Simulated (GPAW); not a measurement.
# SnS (honeycomb monolayer): G0W0 on several meshes in GPAW

Aim: the GW shift of SnS (honeycomb monolayer) against the k mesh.

Main program and level: GPAW 26.7.0; LDA and many-body steps on it, plane waves.

## 1. The structure

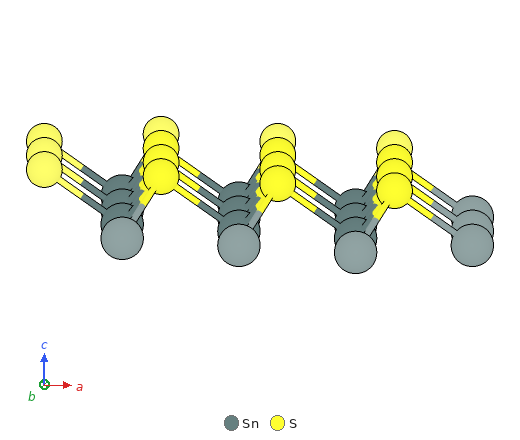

The starting structure, seen nearly edge on (tin teal, sulfur yellow). 3×3×1 cells are drawn. Some periodic images of atoms are drawn too.

The cell holds 2 atoms: 1 Sn and 1 S. Cell: a = 3.616 Å, b = 3.616 Å, c = 11.400 Å, α = 90.0°, β = 90.0°, γ = 120.0°. Vacuum lies along c.

As a file:

```
Sn S
1.0
     3.61556    0.00000    0.00000
    -1.80778    3.13116    0.00000
     0.00000    0.00000   11.40000
Sn S
1 1
Direct
  0.33333 0.66667 0.43529
  0.66667 0.33333 0.56473
```

The structure was relaxed with LDA. The runs that relaxed it are not among those shown.

## 2. Empty states on the mesh, 9×9×1 mesh, 219 bands

This step: GPAW 26.7.0; DFT, LDA, plane waves, PAW.

The sums over transitions need many empty states on a uniform mesh; this step solves for them.

The input, run.py:

```python
import json
import numpy as np
from gpaw.mpi import world
from gpaw import GPAW

calc = GPAW('gs.gpw').fixed_density(kpts={'size': (9, 9, 1), 'gamma': True},
    parallel={'domain': 1, 'band': 1},
    txt='nscf.txt')
calc.diagonalize_full_hamiltonian(nbands=219)
calc.write('full.gpw', mode='all')
res = {}
kpts = calc.get_ibz_k_points()
res['kpts'] = kpts
res['eigenvalues'] = [calc.get_eigenvalues(kpt=k) for k in range(len(kpts))]
res['n_electrons'] = calc.get_number_of_electrons()

if world.rank == 0:
    with open('result.json', 'w') as f:
        json.dump(res, f, default=lambda x: x.tolist())
```

On the command line:

```sh
$ mpirun -n 4 gpaw python run.py
```

Numbers of over 12 decimals in the logs are rounded to 6 here.

The log of the run:

```text
Diagonalizing LCAO Hamiltonian
Converting LCAO to pw mode
convergence criteria:
- Maximum integral of absolute [eigenst]ate change: 4e-08 eV^2 / valence electron
maximum number of iterations: 100

SCF iterations
|iter     |     time |      energy | eigst |  dens |
|iter:   1|  |             | +1.41 |       |
|iter:   2|  |             | +0.14 |       |
|iter:   3|  |             | -0.97 |       |
[...]
|iter:  10|  |             | -6.58 |       |
|iter:  11|  |             | -7.31 |       |
|iter:  12|  |             | -7.96c|       |
SCF steps: 12
  __  _  _
 | _ |_)|_||  |
 |__||  | ||/\| - 26.7.0

Input parameters:
  mode=PW(ecut=450.000000),
  convergence={'density': 1e-06, 'bands': -3},
  gpts=array([18, 18, 56]),
  kpts=MonkhorstPack(size=(9, 9, 1), gamma=True),
  maxiter=100,
  nbands=17,
  occupations=Occupations(name='fermi-dirac', width=0.001, fixmagmom=False),
  parallel={'domain': 1, 'band': 1},
  xc=XC(name='LDA')
Matrix size: 2823x2823
# Writing to full.gpw (mode='all')
  [... matrices ...]

timing:  # [seconds]
  Total: 58.623  # ━━━━━━━━━━━━━━━━━━━━━━━━━━━━━━━━━━━━━━━━━━━━━━━━━━━━━━━━━━
```

Run time: 64 s. Hardware: 4 MPI ranks of Arm Neoverse V1, shared host; peak memory 3.1 GiB; 4.2 min of CPU time.

Numbers from this step:

* gap: 2.322 eV
* k of the valence top: 0.3333, -0.1111, 0
* k of the conduction bottom: 0.4444, 0, 0
* least direct gap: 2.606 eV
* k points computed: 12
* lowest point of the top converged band, above the valence top: 75.9298 eV

On this mesh the gap is 2.322 eV.

## 3. 9×9×1

G0W0 replaces the xc potential by the self-energy, built once from these orbitals. Only a window of levels is corrected, while the sums run over the empty bands that the input names.

This step: G0W0 on LDA, plane waves, PAW.

The input, run.py:

```python
import json
import numpy as np
from gpaw.mpi import world
from gpaw.response.g0w0 import G0W0

gw = G0W0('full.gpw',
    filename='gw',
    kpts=[0, 4, 5, 9],
    bands=(8, 12),
    ecut=48,
    nbands=97,
    truncation='2D',
    integrate_gamma='sphere',
    q0_correction=True,
    frequencies={'type': 'nonlinear', 'domega0': 0.15, 'omega2': 15.0},
    eta=0.1,
    nblocksmax=True)
gw.calculate()
res = {mode: {k: v for k, v in r.items() if k != 'sigma_eskwn'}
       for mode, r in gw.all_results.items()}

if world.rank == 0:
    with open('result.json', 'w') as f:
        json.dump(res, f, default=lambda x: x.tolist())
```

On the command line:

```sh
$ mpirun -n 4 gpaw python run.py
```

The log of the run:

```text
Using integrator: PointIntegrator
NonLinearFrequencyDescriptor(from 0.000 to 67.346 eV, 158 points)
Nonperiodic BCs:  [False False  True]
Using integrator: PointIntegrator
NonLinearFrequencyDescriptor(from 0.000 to 67.346 eV, 158 points)
Nonperiodic BCs:  [False False  True]
Applying analytical 2D correction to W:
    Evaluating Gamma point contribution to W on a 13x13x1 grid
  ___  _ _ _
 |   || | | |
 | | || | | |
 |__ ||_____|
 |___|

BZ k-points: Symmetries present (total): 6

  [... matrices ...]
81 k-points: 9 x 9 x 1 Monkhorst-Pack grid
12 k-points in the irreducible part of the Brillouin zone
       k-points in crystal coordinates                weights
   0:     0.00000000    0.00000000    0.00000000          1/81
   1:     0.11111111    0.00000000    0.00000000          6/81
   2:     0.22222222   -0.11111111    0.00000000          6/81
   3:     0.22222222    0.00000000    0.00000000          6/81
   4:     0.33333333   -0.11111111    0.00000000         12/81
   5:     0.33333333    0.00000000    0.00000000          6/81
   6:     0.33333333    0.33333333    0.00000000          2/81
   7:     0.44444444   -0.22222222    0.00000000          6/81
   8:     0.44444444   -0.11111111    0.00000000         12/81
   9:     0.44444444    0.00000000    0.00000000          6/81
          ...
  11:     0.44444444    0.44444444    0.00000000          6/81

Distributing spins, k-points and bands (1 x 4 x 4) over 1 process
Number of blocks: 4

Quasi particle states:
k-points (IBZ indices): [0, 4, 5, 9]
Band range: (8, 12)
  [... matrices ...]
Computational parameters:
Plane wave cut-off: 48 eV
Number of bands: 97
Coulomb cutoff: 2D
Broadening: 0.1 eV

fxc modes: GW
Kernel: RPA
Using full-frequency real axis integration
Summing all q:

Calculating screened Coulomb potential
2D Coulomb truncation
NonLinearFrequencyDescriptor(from 0.000 to 67.346 eV, 158 points)
Removing empty qpoint cache files...

Calculating chi0 body with:
    Ground state adapter containing:
    Number of spins: 1
    Number of kpoints: 81
    Number of irreducible kpoints: 12
    Number of completely occupied states: 10
    Number of partially occupied states: 10
    Occupied states memory: 2.7685546875 M / cpu

    Linear response parametrization:
    q_c: [0.0, 0.0, 0.0]
    Number of frequency points: 158
    Planewave cutoff: 48.0
    Number of bands: 97
    Number of planewaves: 97
    Broadening (eta): 0.1
    comm.size: 4
    kncomm.size: 1
    blockcomm.size: 4

    Memory estimate of potentially large arrays:
        chi0_wGG: 5.671013 M / cpu
Integrating chi0 body.

Symmetries of q_c:
    Direct symmetries (Uq -> q): 6
    Indirect symmetries (TUq -> q): 6
In total 12 allowed symmetries.

  [... matrices ...]
12 groups of equivalent kpoints. 85.185185% reduction.

Integral kind: spectral function
Integrating chi0 head and wings.

Symmetries of q_c:
    Direct symmetries (Uq -> q): 6
    Indirect symmetries (TUq -> q): 6
In total 12 allowed symmetries.

  [... matrices ...]
12 groups of equivalent kpoints. 85.185185% reduction.

Integral kind: spectral function wings

Calculating chi0 body with:
    Ground state adapter containing:
    Number of spins: 1
    Number of kpoints: 81
    Number of irreducible kpoints: 12
    Number of completely occupied states: 10
    Number of partially occupied states: 10
    Occupied states memory: 2.7685546875 M / cpu

[... the further q-points ...]

Results:
f:      Occupation numbers
eps:     KS-eigenvalues [eV]
vxc:     KS vxc [eV]
exx:     Exact exchange [eV]
sigma:   Self-energies [eV]
dsigma:  Self-energy derivatives
Z:       Renormalization factors
qp:      QP-energies [eV]

k-point 0 (0): (0.000, 0.000, 0.000)                GW
band       f     eps     vxc     exx   sigma  dsigma       Z      qp
                                                                   GW
   8   1.000  -2.510 -16.062 -18.299   1.892  -0.359   0.736  -2.764
   9   1.000  -2.510 -16.062 -18.299   1.892  -0.359   0.736  -2.764
  10   0.000   0.856 -12.325  -7.968  -2.789  -0.278   0.782   2.082
  11   0.000   3.552  -3.268  -1.410  -1.585  -0.176   0.850   3.784

k-point 1 (4): (0.333, -0.111, 0.000)                GW
band       f     eps     vxc     exx   sigma  dsigma       Z      qp
                                                                   GW
   8   1.000  -3.738 -14.867 -17.439   2.098  -0.394   0.717  -4.078
   9   1.000  -2.242 -13.563 -15.543   1.413  -0.354   0.739  -2.660
[...]
k-point 2 (5): (0.333, 0.000, 0.000)                GW
band       f     eps     vxc     exx   sigma  dsigma       Z      qp
                                                                   GW
[...]
k-point 3 (9): (0.444, 0.000, 0.000)                GW
band       f     eps     vxc     exx   sigma  dsigma       Z      qp
                                                                   GW
[...]
9   1.000  -2.724 -13.561 -15.403   1.345  -0.373   0.729  -3.086
  10   0.000   0.080 -12.253  -8.500  -2.380  -0.310   0.763   1.128
  11   0.000   2.100 -11.504  -7.012  -2.970  -0.319   0.758   3.253
```

The job ended after 96 s (4 MPI ranks; peak memory 1.8 GiB; 6.4 min of CPU time).

This step gave:

- G0W0 gap on the mesh: 3.789 eV
- least direct G0W0 gap on the computed points: 4.130 eV
- Z at the valence top: 0.7386
- Z at the conduction bottom: 0.7635
- starting gap on the mesh: 2.322 eV
- k of the valence top: 0.3333, -0.1111, 0
- k of the conduction bottom: 0.4444, 0, 0

The gap on the mesh goes from 2.32 eV to 3.79 eV, a correction of +1.47 eV.

## 4. Empty states on the mesh, 6×6×1 mesh, 107 bands

This step: DFT, LDA, plane waves, PAW.

The input, run.py:

```python
import json
import numpy as np
from gpaw.mpi import world
from gpaw import GPAW

calc = GPAW('gs.gpw').fixed_density(kpts={'size': (6, 6, 1), 'gamma': True},
    nbands=124,
    convergence={'bands': 107},
    txt='nscf.txt')
calc.write('full.gpw', mode='all')
res = {}
kpts = calc.get_ibz_k_points()
res['kpts'] = kpts
res['eigenvalues'] = [calc.get_eigenvalues(kpt=k) for k in range(len(kpts))]
res['n_electrons'] = calc.get_number_of_electrons()

if world.rank == 0:
    with open('result.json', 'w') as f:
        json.dump(res, f, default=lambda x: x.tolist())
```

On the command line:

```sh
$ mpirun -n 4 gpaw python run.py
```

The log of the run:

```text
Diagonalizing LCAO Hamiltonian
Converting LCAO to pw mode
convergence criteria:
- Maximum integral of absolute [eigenst]ate change: 4e-08 eV^2 / valence electron
maximum number of iterations: 100

SCF iterations
|iter     |     time |      energy | eigst |  dens |
|iter:   1|  |             | +4.14 |       |
|iter:   2|  |             | +2.92 |       |
|iter:   3|  |             | +1.82 |       |
[...]
|iter:  13|  |             | -6.61 |       |
|iter:  14|  |             | -7.23 |       |
|iter:  15|  |             | -7.64c|       |
SCF steps: 15
  __  _  _
 | _ |_)|_||  |
 |__||  | ||/\| - 26.7.0

Input parameters:
  mode=PW(ecut=450.000000),
  convergence={'bands': 107},
  gpts=array([18, 18, 56]),
  kpts=MonkhorstPack(size=(6, 6, 1), gamma=True),
  maxiter=100,
  nbands=124,
  occupations=Occupations(name='fermi-dirac', width=0.001, fixmagmom=False),
  parallel={},
  xc=XC(name='LDA')
# Writing to full.gpw (mode='all')
  [... matrices ...]

timing:  # [seconds]
  Total: 0.040  # ━━━━━━━━━━━━━━━━━━━━━━━━━━━━━━━━━━━━━━━━━━━━━━━━━━━━━━━━━━━
```

Wall time 23 s (4 MPI ranks); peak memory 0.78 GiB; 91 s of CPU time.

Numbers from this step:

- gap: 2.318 eV
- k of the valence top: 0.3333, -0.1667, 0
- k of the conduction bottom: 0.5, 0.5, 0
- least direct gap: 2.606 eV
- k points computed: 7
- lowest point of the top converged band, above the valence top: 46.70 eV

On this mesh the gap is 2.318 eV.

## 5. 6×6×1

This step: G0W0 on LDA, plane waves, PAW.

The input, run.py:

```python
import json
import numpy as np
from gpaw.mpi import world
from gpaw.response.g0w0 import G0W0

gw = G0W0('full.gpw',
    filename='gw',
    kpts=[0, 2, 3, 6],
    bands=(8, 12),
    ecut=48,
    nbands=97,
    truncation='2D',
    integrate_gamma='sphere',
    q0_correction=True,
    frequencies={'type': 'nonlinear', 'domega0': 0.15, 'omega2': 15.0},
    eta=0.1,
    nblocksmax=True)
gw.calculate()
res = {mode: {k: v for k, v in r.items() if k != 'sigma_eskwn'}
       for mode, r in gw.all_results.items()}

if world.rank == 0:
    with open('result.json', 'w') as f:
        json.dump(res, f, default=lambda x: x.tolist())
```

On the command line:

```sh
$ mpirun -n 4 gpaw python run.py
```

The log of the run:

```text
Using integrator: PointIntegrator
NonLinearFrequencyDescriptor(from 0.000 to 67.346 eV, 158 points)
Nonperiodic BCs:  [False False  True]
Using integrator: PointIntegrator
NonLinearFrequencyDescriptor(from 0.000 to 67.346 eV, 158 points)
Nonperiodic BCs:  [False False  True]
Applying analytical 2D correction to W:
    Evaluating Gamma point contribution to W on a 21x21x1 grid
  ___  _ _ _
 |   || | | |
 | | || | | |
 |__ ||_____|
 |___|

BZ k-points: Symmetries present (total): 6

  [... matrices ...]
36 k-points: 6 x 6 x 1 Monkhorst-Pack grid + [1/12,1/12,0.000000]
7 k-points in the irreducible part of the Brillouin zone
       k-points in crystal coordinates                weights
   0:     0.00000000    0.00000000    0.00000000          1/36
   1:     0.16666667    0.00000000    0.00000000          6/36
   2:     0.33333333   -0.16666667    0.00000000          6/36
   3:     0.33333333    0.00000000    0.00000000          6/36
   4:     0.33333333    0.33333333    0.00000000          2/36
   5:     0.50000000    0.33333333    0.00000000         12/36
   6:     0.50000000    0.50000000    0.00000000          3/36

Distributing spins, k-points and bands (1 x 4 x 4) over 1 process
Number of blocks: 4

Quasi particle states:
k-points (IBZ indices): [0, 2, 3, 6]
Band range: (8, 12)
  [... matrices ...]
Computational parameters:
Plane wave cut-off: 48 eV
Number of bands: 97
Coulomb cutoff: 2D
Broadening: 0.1 eV

fxc modes: GW
Kernel: RPA
Using full-frequency real axis integration
Summing all q:

Calculating screened Coulomb potential
2D Coulomb truncation
NonLinearFrequencyDescriptor(from 0.000 to 67.346 eV, 158 points)
Removing empty qpoint cache files...

Calculating chi0 body with:
    Ground state adapter containing:
    Number of spins: 1
    Number of kpoints: 36
[...]
Indirect symmetries (TUq -> q): 6
In total 12 allowed symmetries.

  [... matrices ...]
7 groups of equivalent kpoints. 80.555556% reduction.

Integral kind: spectral function
Integrating chi0 head and wings.

Symmetries of q_c:
    Direct symmetries (Uq -> q): 6
    Indirect symmetries (TUq -> q): 6
In total 12 allowed symmetries.

  [... matrices ...]
7 groups of equivalent kpoints. 80.555556% reduction.

Integral kind: spectral function wings

Calculating chi0 body with:
    Ground state adapter containing:
    Number of spins: 1
    Number of kpoints: 36
    Number of irreducible kpoints: 7
    Number of completely occupied states: 10
    Number of partially occupied states: 10
[... the further q-points ...]

Results:
f:      Occupation numbers
eps:     KS-eigenvalues [eV]
vxc:     KS vxc [eV]
exx:     Exact exchange [eV]
sigma:   Self-energies [eV]
dsigma:  Self-energy derivatives
Z:       Renormalization factors
qp:      QP-energies [eV]

k-point 0 (0): (0.000, 0.000, 0.000)                GW
band       f     eps     vxc     exx   sigma  dsigma       Z      qp
                                                                   GW
   8   1.000  -2.510 -16.062 -18.336   1.894  -0.366   0.732  -2.788
   9   1.000  -2.510 -16.062 -18.336   1.894  -0.366   0.732  -2.788
  10   0.000   0.856 -12.325  -7.929  -2.808  -0.281   0.781   2.095
[...]
k-point 1 (2): (0.333, -0.167, 0.000)                GW
band       f     eps     vxc     exx   sigma  dsigma       Z      qp
                                                                   GW
[...]
k-point 2 (3): (0.333, 0.000, 0.000)                GW
band       f     eps     vxc     exx   sigma  dsigma       Z      qp
                                                                   GW
[...]
k-point 3 (6): (0.500, 0.500, 0.000)                GW
band       f     eps     vxc     exx   sigma  dsigma       Z      qp
                                                                   GW
[...]
10   0.000   0.085 -12.364  -8.617  -2.358  -0.310   0.763   1.144
  11   0.000   2.045 -11.492  -7.022  -2.921  -0.312   0.762   3.226
```

The job ended after 36 s (4 MPI ranks; peak memory 1.2 GiB).

This step gave:

```
G0W0 gap on the mesh                         : 3.817 eV
least direct G0W0 gap on the computed points : 4.170 eV
Z at the valence top                         : 0.7424
Z at the conduction bottom                   : 0.7631
starting gap on the mesh                     : 2.318 eV
k of the valence top                         : 0.3333, -0.1667, 0
k of the conduction bottom                   : 0.5, 0.5, 0
```

Against G0W0 in GPAW (9×9×1 mesh, 97 bands, screening to 48 eV, full frequency, Hilbert transform), the gap moves by +0.028 eV.

## 6. The runs together

Times are wall times on 4 MPI ranks of Arm Neoverse V1, shared host, good to a factor of about two.

| run | mesh | bands | screening cutoff (eV) | DFT gap (eV) | gap on the mesh (eV) | direct (eV) | time |
| --- | --- | --- | --- | --- | --- | --- | --- |
| 9×9×1 | 9×9×1 | 97 | 48 | 2.322 | 3.789 | 4.130 | 96 s |
| 6×6×1 | 6×6×1 | 97 | 48 | 2.318 | 3.817 | 4.170 | 36 s |

## 7. Results

```json
{
  "9×9×1": "3.789 eV",
  "6×6×1": "3.817 eV",
  "known limits": "not at the basis limit; no spin-orbit coupling"
}
```

In words: 6×6×1: +0.028 eV against 9×9×1. Bands and cutoff are finite, so the gap is not at the basis limit. The miss can reach some tenths of an eV and take either sign; the mesh is an error of its own. These stock PAW sets were not made for GW. The many-body steps are scalar-relativistic: spin-orbit coupling is not in them.

[Paths, hosts, dates, memory and timing lines, banners, echoed tables and standing remarks are left out of the program output.]

[Logs are printed without paths, hosts, clocks, repeated set-up lines and the standing remarks that a program may print on its own settings, such as how far it seeks lower states.]

[Runs of the session that timed out or met a known fault of the program may be left out.]

[Hosts, paths, dates, database ids (printed as entryN), source tags and the programs' standing remarks are cut or masked in the printed files.]
